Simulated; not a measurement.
Single-point calculation of K₈Mg₈F₂₄Si (charge −1) (part 1 of 2)

The run: single-point calculation of K₈Mg₈F₂₄Si (defect cell, 41 atoms in the cell, total charge −1). Method and program: DFT, HSE06, PAW, plane waves (unnamed code).

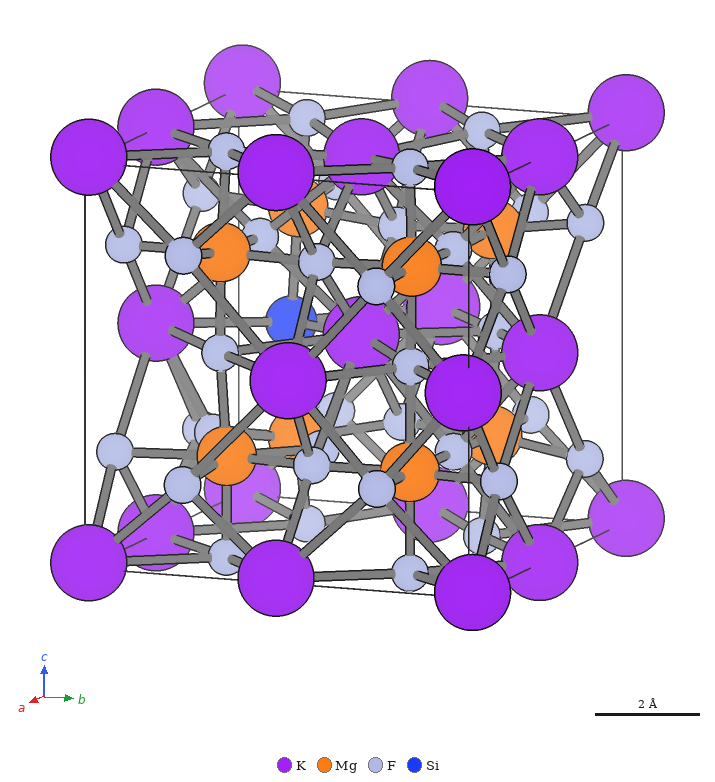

**Figure 1.** The structure (ball-and-stick view of the cell of the calculation, seen slightly off an axis).

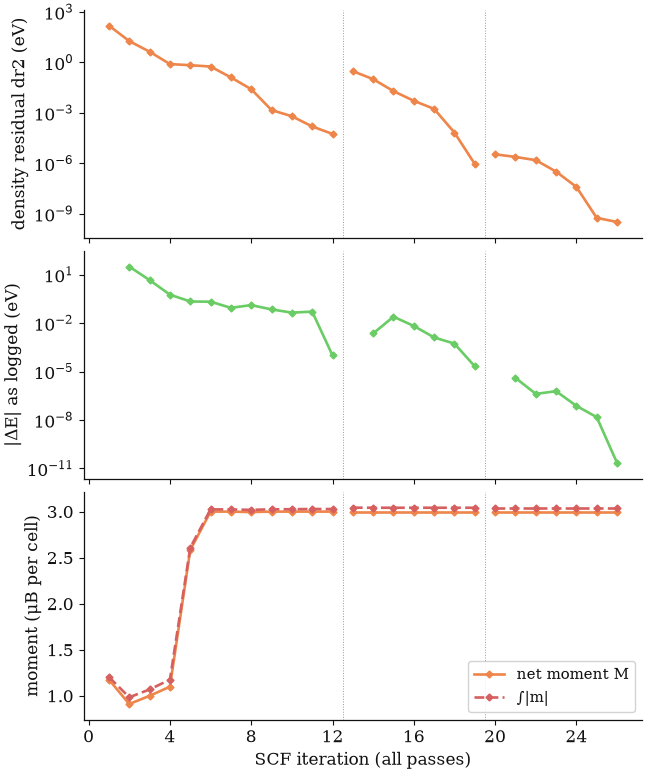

**Figure 2.** Convergence of the self-consistent field: density residual dr2, size of the energy change and magnetic moment against the SCF iteration. The run starts with a semilocal functional; after that each stretch between dotted lines is one SCF of the hybrid functional between two exact rebuilds of the exchange operator by the outer loop. Early passes are stopped at a loose threshold. The passes take 12, 7 and 7 iterations. The net moment goes from 1.2 to 3.0 μB per cell.

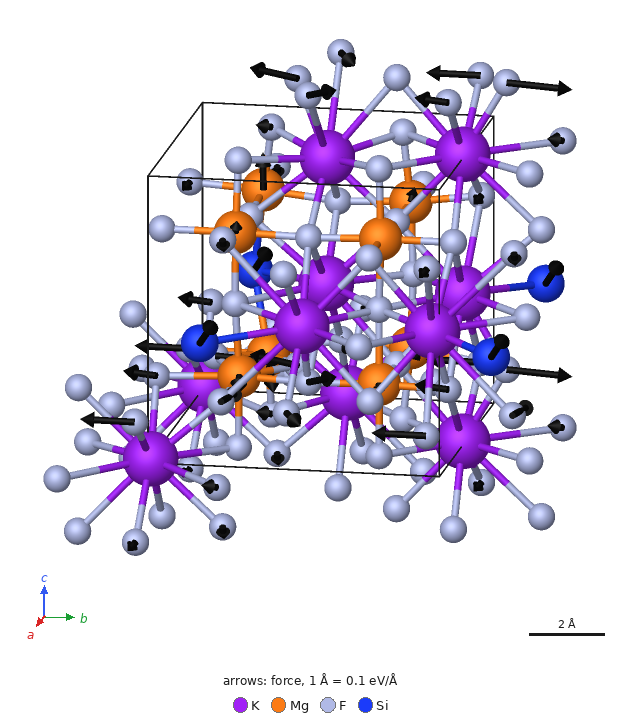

**Figure 3.** Forces on the atoms as black arrows (ball-and-stick view of the cell of the calculation, seen slightly off an axis; bonded neighbours outside the cell are drawn too); the smallest are left out. The largest act on F28 (0.18 eV/Å); F24, F40 (0.16 eV/Å); F32 (0.15 eV/Å); Si41 (0.15 eV/Å), among others. Atoms are counted from 1 in the order of the input and aren't labelled in the picture. 

The input that produced these results follows, with the program's output.

**The input**
```yaml
crystal:
  lattice:
    - [7.982544, 0.000000, 0.000000]
    - [0.000000, 7.982544, 0.000000]
    - [0.000000, 0.000000, 7.982544]
  atoms:
    - { symbol: K, position: [0.995506, 0.008159, 0.013101] }
    - { symbol: K, position: [0.952487, 0.966684, 0.494297] }
    - { symbol: K, position: [0.006070, 0.500219, 0.013007] }
    - { symbol: K, position: [0.994657, 0.527202, 0.499770] }
    - { symbol: K, position: [0.507313, 0.987701, 0.996293] }
    - { symbol: K, position: [0.508790, 0.988373, 0.513498] }
    - { symbol: K, position: [0.506266, 0.523334, 0.962245], spin: 0.1 }
    - { symbol: K, position: [0.494466, 0.517543, 0.521306], spin: 0.1 }
    - { symbol: Mg, position: [0.332375, 0.288300, 0.220949], spin: 0.1 }
    - { symbol: Mg, position: [0.250825, 0.255852, 0.772291], spin: 0.1 }
    - { symbol: Mg, position: [0.251797, 0.761771, 0.246681] }
    - { symbol: Mg, position: [0.244447, 0.760898, 0.753299] }
    - { symbol: Mg, position: [0.736852, 0.264174, 0.248073] }
    - { symbol: Mg, position: [0.751278, 0.254205, 0.752317] }
    - { symbol: Mg, position: [0.749297, 0.746296, 0.245919] }
    - { symbol: Mg, position: [0.751080, 0.752265, 0.753094] }
    - { symbol: F, position: [0.276686, 0.288502, 0.998920] }
    - { symbol: F, position: [0.252949, 0.735342, 0.996475] }
    - { symbol: F, position: [0.248965, 0.769499, 0.504280] }
    - { symbol: F, position: [0.723407, 0.257975, 0.996257] }
    - { symbol: F, position: [0.750774, 0.252665, 0.503875] }
    - { symbol: F, position: [0.748362, 0.746080, 0.996598] }
    - { symbol: F, position: [0.737586, 0.743391, 0.503984] }
    - { symbol: F, position: [0.980693, 0.246773, 0.219581] }
    - { symbol: F, position: [0.997001, 0.255556, 0.788441] }
    - { symbol: F, position: [0.003397, 0.762308, 0.251831] }
    - { symbol: F, position: [0.996784, 0.757771, 0.749591] }
    - { symbol: F, position: [0.518158, 0.140427, 0.256702], spin: 0.1 }
    - { symbol: F, position: [0.500907, 0.256768, 0.744907] }
    - { symbol: F, position: [0.501544, 0.760897, 0.251674], spin: 0.1 }
    - { symbol: F, position: [0.499681, 0.759198, 0.748807] }
    - { symbol: F, position: [0.244328, 0.999771, 0.204572] }
    - { symbol: F, position: [0.252531, 0.004543, 0.788398] }
    - { symbol: F, position: [0.228102, 0.517286, 0.257384], spin: 0.1 }
    - { symbol: F, position: [0.247519, 0.511056, 0.744875] }
    - { symbol: F, position: [0.771450, 0.987085, 0.244301] }
    - { symbol: F, position: [0.749020, 0.001127, 0.751861] }
    - { symbol: F, position: [0.804861, 0.512988, 0.255539], spin: 0.1 }
    - { symbol: F, position: [0.753018, 0.505345, 0.746952] }
    - { symbol: F, position: [0.527309, 0.425695, 0.238733], spin: 0.1 }
    - { symbol: Si, position: [0.189912, 0.213347, 0.475537], spin: 0.1 }
  symmetry: { detect: false }
kpoints:
  mp_grid: { grid: [1, 1, 1], shift: [0.25, 0.25, 0.25] }
hamiltonian:
  xc: hse06
total_charge: -1
magnetization:
  spin_polarized: true
scf:
  occupations: { method: fermi_dirac, width: 0.01 }
output:
  forces: true
  eigenvalues: true
  populations: true
  charged_corrections: { epsilon: 7 }
  eigenstates: { kpoints: [[0.25, 0.25, 0.25]], e_range: [-6.0, 6.0], localisation: true }
```

Launch command:
```bash
dft run in.yaml --threads 8 --pin off --max-ram 13300MiB --runs-dir r --events-out ev --progress --plain
```

**Output**
```
Pseudopotentials: kind: paw
Functional definition: HSE06
  parameter a = 0.25
  parameter omega = 0.11/bohr
  exchange = pbe_x - a*pbe_x_sr(omega) + a*exact_x_sr(omega)
  correlation = pbe_c
Crystal: 41 atoms, lattice volume = 508.656 Å³
Basis set: ecut = 420 eV, 9843 PW (Γ), exchange–correlation on 108×108×108 points (8 copies of the dense FFT grid, shifted against one another)
Bands: 204, of which v1, the nominal top of the filled ones, is band 163 counted from 1 (162 counted from 0)
Symmetry: 1 space group operations
k-points: 1
Non-local potential: K, projectors of the file, l = 0: 3, l = 1: 2, l = 2: 2
Non-local potential: Mg, projectors of the file, l = 0: 3, l = 1: 2, l = 2: 1
Non-local potential: F, projectors of the file, l = 0: 2, l = 1: 2, l = 2: 1
Non-local potential: Si, projectors of the file, l = 0: 2, l = 1: 2, l = 2: 2
PAW form: soft (Blöchl's): semilocal exchange-correlation on the pseudo side does not see the compensation charge
PAW frozen core: K, regenerated for the run's functional, and the local potential with it (the file was generated under x = pbe(κ = 0.804, μ = 0.2195149727645171), c = pbe(β = 0.06672455060314922))
PAW frozen core: Mg, regenerated for the run's functional, and the local potential with it (the file was generated under x = pbe(κ = 0.804, μ = 0.2195149727645171), c = pbe(β = 0.06672455060314922))
PAW frozen core: F, regenerated for the run's functional, and the local potential with it (the file was generated under x = pbe(κ = 0.804, μ = 0.2195149727645171), c = pbe(β = 0.06672455060314922))
PAW frozen core: Si, regenerated for the run's functional, and the local potential with it (the file was generated under x = pbe(κ = 0.804, μ = 0.2195149727645171), c = pbe(β = 0.06672455060314922))
PAW one-centre angular grid: K, 110 points (default); XC on 64 Gauss nodes
PAW one-centre angular grid: Mg, 110 points (default); XC on 96 Gauss nodes
PAW one-centre angular grid: F, 110 points (default); XC on 64 Gauss nodes
PAW one-centre angular grid: Si, 110 points (default); XC on 64 Gauss nodes
Initial density: superposition of atomic densities (chi_scale 0.1, normalization cell, long waves kept (reshape's long-wave potential 0.37 eV rms))
Starting moments: Σ|m| = 1 μB on 10 of 41 sites
Initial wavefunctions: pseudopotential atomic-orbital guess
Functional: x = pbe(κ = 0.804, μ = 0.2195149727645171), c = pbe(β = 0.06672455060314922), warm-up for x = pbe(κ = 0.804, μ = 0.2195149727645171) + 0.25 (exact − pbe) at short range (hse, ω = 0.20786987370883472 Å⁻¹), c = pbe(β = 0.06672455060314922); HSE06 as pw.x's `hse` composes it (authors' and Libxc's form: `xc: wpbeh`)
iter 1 solved again at ethr=4.75e-2 eV; its pass at ethr=1.00e-1 eV (dr2=1.55e2 eV) is discarded
SCF iter   1: F=—  HF=-47810.738099 eV  |F-HF|=—  |Δ(HF+E_count)|=         —  Δρ=8.66e-2 (↑8.01e-2 ↓8.66e-2)  dr2=1.55e2  dr2_m=2.54e-1  M=1.175 μB ∫|m|=1.204 μB  β_m=0.30  ethr=4.75e-2  ⟨swp⟩=2.0  Hψ=2241  notcnv=0
preconditioner: auto → none  [insulator: Δε(μ)=0.035 eV  Ē_g=15.230 eV  σ=0.010 eV  W_gap=0.69  n_scr=146 (ndim 8)  ℏωp=25.8 eV  f_vac=0.000  D(μ)=35.79/eV (n_scr^D=388)]
SCF iter   2: F=—  HF=-47779.351253 eV  |F-HF|=—  |Δ(HF+E_count)|=    3.14e1  Δρ=3.29e-2 (↑2.84e-2 ↓3.29e-2)  dr2=1.85e1  dr2_m=1.64e-1  M=0.911 μB ∫|m|=0.984 μB  β_m=0.30  ethr=4.75e-2  ⟨swp⟩=7.0  Hψ=1160  notcnv=0
SCF iter   3: F=—  HF=-47774.773914 eV  |F-HF|=—  |Δ(HF+E_count)|=    4.58e0  Δρ=1.72e-2 (↑1.49e-2 ↓1.72e-2)  dr2=4.35e0  dr2_m=1.13e-1  M=1.000 μB ∫|m|=1.069 μB  β_m=0.30  ethr=5.69e-3  ⟨swp⟩=9.0  Hψ=1061  notcnv=0
SCF iter   4: F=—  HF=-47774.198296 eV  |F-HF|=—  |Δ(HF+E_count)|=   5.76e-1  Δρ=9.21e-3 (↑9.21e-3 ↓7.66e-3)  dr2=7.97e-1  dr2_m=9.02e-2  M=1.099 μB ∫|m|=1.176 μB  β_m=0.30  ethr=1.34e-3  ⟨swp⟩=9.0  Hψ=1225  notcnv=0  defer=2
SCF iter   5: F=—  HF=-47774.416149 eV  |F-HF|=—  |Δ(HF+E_count)|=   2.18e-1  Δρ=9.37e-3 (↑9.37e-3 ↓9.19e-3)  dr2=6.84e-1  dr2_m=2.67e-1  M=2.583 μB ∫|m|=2.609 μB  β_m=0.30  ethr=2.45e-4  ⟨swp⟩=9.0  Hψ=1111  notcnv=0  defer=2
SCF iter   6: F=—  HF=-47774.627585 eV  |F-HF|=—  |Δ(HF+E_count)|=   2.11e-1  Δρ=8.64e-3 (↑8.64e-3 ↓8.46e-3)  dr2=5.70e-1  dr2_m=2.37e-1  M=3.000 μB ∫|m|=3.024 μB  β_m=0.30  ethr=2.10e-4  ⟨swp⟩=5.0  Hψ=891  notcnv=0  defer=1
SCF iter   7: F=—  HF=-47774.715502 eV  |F-HF|=—  |Δ(HF+E_count)|=   8.79e-2  Δρ=5.82e-3 (↑5.80e-3 ↓5.82e-3)  dr2=1.29e-1  dr2_m=1.24e-1  M=3.000 μB ∫|m|=3.024 μB  β_m=0.30  ethr=1.75e-4  ⟨swp⟩=9.0  Hψ=1050  notcnv=0  defer=1
SCF iter   8: F=—  HF=-47774.845715 eV  |F-HF|=—  |Δ(HF+E_count)|=   1.30e-1  Δρ=4.05e-3 (↑4.05e-3 ↓3.86e-3)  dr2=2.56e-2  dr2_m=6.94e-2  M=2.995 μB ∫|m|=3.019 μB  β_m=0.30  ethr=3.97e-5  ⟨swp⟩=8.5  Hψ=1209  notcnv=0  defer=3
iter 9 solved again at ethr=4.51e-7 eV; its pass at ethr=7.87e-6 eV (dr2=1.47e-3 eV) is discarded
SCF iter   9: F=—  HF=-47774.916020 eV  |F-HF|=—  |Δ(HF+E_count)|=   7.03e-2  Δρ=2.90e-3 (↑2.90e-3 ↓2.81e-3)  dr2=1.47e-3  dr2_m=3.75e-2  M=3.000 μB ∫|m|=3.025 μB  β_m=0.30  ethr=4.51e-7  ⟨swp⟩=2.5  Hψ=1907  notcnv=0
Mixer restart at iter 9: flushing history
spin-set hold released at iteration 9 (site moments contracting): the magnetisation degrees of freedom join the quasi-Newton model from the next iteration; the mixer history was flushed
SCF iter  10: F=—  HF=-47774.960493 eV  |F-HF|=—  |Δ(HF+E_count)|=   4.45e-2  Δρ=2.09e-3 (↑2.09e-3 ↓2.02e-3)  dr2=6.32e-4  dr2_m=1.95e-2  M=3.000 μB ∫|m|=3.026 μB  β_m=0.65  ethr=4.51e-7  ⟨swp⟩=6.5  Hψ=1166  notcnv=0  defer=3
SCF iter  11: F=—  HF=-47775.011834 eV  |F-HF|=—  |Δ(HF+E_count)|=   5.13e-2  Δρ=1.69e-4 (↑1.07e-4 ↓1.69e-4)  dr2=1.56e-4  dr2_m=4.92e-5  M=3.000 μB ∫|m|=3.028 μB  β_m=0.64  ethr=1.95e-7  ⟨swp⟩=7.5  Hψ=1469  notcnv=0
SCF iter  12: F=-47775.011923 eV  HF=-47775.011934 eV  |F-HF|=1.08e-5  |Δ(HF+E_count)|=   9.99e-5  Δρ=9.08e-5 (↑9.08e-5 ↓7.80e-5)  dr2=5.60e-5  dr2_m=1.38e-5  M=3.000 μB ∫|m|=3.028 μB  ethr=4.80e-8  ⟨swp⟩=4.0  Hψ=1018  notcnv=0
SCF 1 stopped early in 12 iterations: F = -47775.011923 eV  dr2 = 5.60e-5
  greatest PAW one-centre occupation: 1.000 electrons in one spin orbital (limit 2), on the Mg atom at site 8 (counted from 0), in its partial waves of l = 0
Initial density: handed on by an earlier stage of this run
Starting moments: Σ|m| = 1 μB on 10 of 41 sites; this step starts from the density that it was given
Initial wavefunctions: those handed on with the density
Functional: x = pbe(κ = 0.804, μ = 0.2195149727645171) + 0.25 (exact − pbe) at short range (hse, ω = 0.20786987370883472 Å⁻¹), c = pbe(β = 0.06672455060314922); HSE06 as pw.x's `hse` composes it (authors' and Libxc's form: `xc: wpbeh`)
Exchange kernel: α = 0.2500, screened, ω = 0.2079 Å⁻¹, Wigner–Seitz truncation, v(0) = 777.1828 eV·Å³, q-mesh 1×1×1, nearest image of the exchange supercell L = 7.98 Å, pair-density grid 40×40×40, without the augmentation charges, whose exchange is taken in its separable form (sized by the pseudopotential files, 54×54×54 at the most)
Frozen-core exchange: fock
SCF iter   1: F=—  HF=-47782.482068 eV  |F-HF|=—  |Δ(HF+E_count)|=         —  Δρ=4.07e-3 (↑3.85e-3 ↓4.07e-3)  dr2=3.02e-1  dr2_m=6.19e-4  M=3.000 μB ∫|m|=3.043 μB  β_m=0.30  ethr=1.72e-7  ⟨swp⟩=13.0  Hψ=2329  notcnv=0
preconditioner: auto → none  [insulator: Δε(μ)=2.123 eV  Ē_g=16.978 eV  σ=0.010 eV  W_gap=1.00  n_scr=146 (ndim 8)  ℏωp=23.1 eV  f_vac=0.025  D(μ)=0.00/eV (n_scr^D=0)]
SCF iter   2: F=—  HF=-47782.479778 eV  |F-HF|=—  |Δ(HF+E_count)|=   2.29e-3  Δρ=2.69e-3 (↑2.59e-3 ↓2.69e-3)  dr2=1.01e-1  dr2_m=4.42e-4  M=3.000 μB ∫|m|=3.042 μB  β_m=0.46  ethr=1.72e-7  ⟨swp⟩=5.0  Hψ=1637  notcnv=0
SCF iter   3: F=—  HF=-47782.454948 eV  |F-HF|=—  |Δ(HF+E_count)|=   2.48e-2  Δρ=1.69e-3 (↑1.69e-3 ↓1.65e-3)  dr2=1.96e-2  dr2_m=6.30e-5  M=3.000 μB ∫|m|=3.042 μB  β_m=0.56  ethr=1.72e-7  ⟨swp⟩=5.5  Hψ=1734  notcnv=0  defer=1
SCF iter   4: F=—  HF=-47782.448306 eV  |F-HF|=—  |Δ(HF+E_count)|=   6.64e-3  Δρ=5.35e-4 (↑4.99e-4 ↓5.35e-4)  dr2=5.24e-3  dr2_m=2.28e-5  M=3.000 μB ∫|m|=3.042 μB  β_m=0.53  ethr=1.72e-7  ⟨swp⟩=5.0  Hψ=1353  notcnv=0
SCF iter   5: F=—  HF=-47782.447013 eV  |F-HF|=—  |Δ(HF+E_count)|=   1.29e-3  Δρ=3.18e-4 (↑2.99e-4 ↓3.18e-4)  dr2=1.73e-3  dr2_m=4.73e-6  M=3.000 μB ∫|m|=3.042 μB  β_m=0.62  ethr=1.72e-7  ⟨swp⟩=5.0  Hψ=958  notcnv=0
SCF iter   6: F=—  HF=-47782.446478 eV  |F-HF|=—  |Δ(HF+E_count)|=   5.35e-4  Δρ=6.20e-5 (↑5.79e-5 ↓6.20e-5)  dr2=6.72e-5  dr2_m=5.77e-7  M=3.000 μB ∫|m|=3.042 μB  β_m=0.59  ethr=1.72e-7  ⟨swp⟩=4.0  Hψ=1146  notcnv=0
SCF iter   7: F=-47782.446457 eV  HF=-47782.446457 eV  |F-HF|=2.54e-7  |Δ(HF+E_count)|=   2.09e-5  Δρ=9.19e-6 (↑8.84e-6 ↓9.19e-6)  dr2=9.20e-7  dr2_m=1.22e-7  M=3.000 μB ∫|m|=3.042 μB  ethr=2.07e-8  ⟨swp⟩=3.5  Hψ=887  notcnv=0
SCF 2 stopped early in 7 iterations: F = -47782.446457 eV  dr2 = 9.20e-7
  Residual-converged pass: ⟨swp⟩=3.0  Hψ=1058  notcnv=0  max |occ|·‖R‖ = 4.7e-6 eV (tolerance 6.7e-6 eV)  dr2=9.02e-7  dr2_m=1.23e-7  dr2_onsite=9.71e-8  max |Δocc| = 0.0e0
  greatest PAW one-centre occupation: 1.000 electrons in one spin orbital (limit 2), on the Mg atom at site 8 (counted from 0), in its partial waves of l = 1
hybrid outer 1: dexx = +8.013e-2 eV, tail = 2.50e-4 eV
```

Time and hardware: the HSE06 single point behind this (41 atoms in its input) took 3.8 min of wall time on 8 threads of Arm Neoverse V1. The host was shared, so the time is rough. The unnamed code was a development build.
